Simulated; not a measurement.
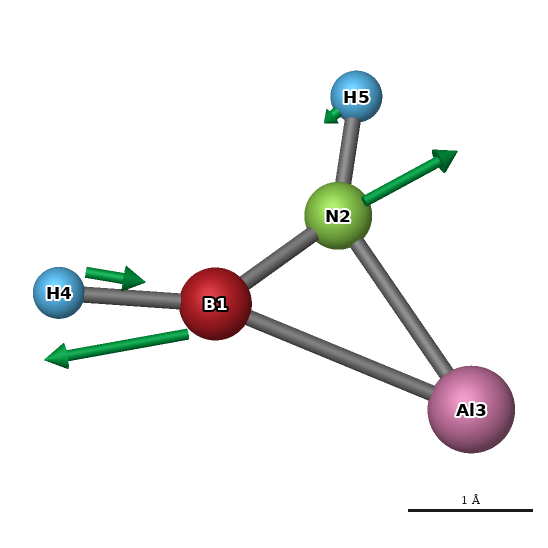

Arrows show the forces on the atoms, 0.3 Å of arrow for 1 eV/Å; forces under a tenth of the largest aren't drawn. State: neutral, doublet. Level of theory: UHF-CCSD(T) (frozen core)/def2-TZVPP.

### On which atom is the force largest, and how large is it?

On B1: 3.98 eV/Å.

### Which bond do the forces act along most?

B1–N2, now 1.310 Å: the forces push its atoms apart, so a first step downhill lengthens it.

List the force components in the frame of the picture (x right, y up, z towards the viewer), in eV/Å.

```csv
atom,Fx,Fy,Fz
B1,−3.88,−0.70,0.58
N2,2.53,1.37,−0.72
Al3,0.13,−0.08,0.01
H4,1.62,−0.27,0.07
H5,−0.40,−0.32,0.06
```

Timing: the CCSD(T)/def2-TZVPP run behind this (5 atoms in its input) took 1.8 min of wall time on 2 threads of Arm Neoverse V1. The host was shared, and the program was a development build.
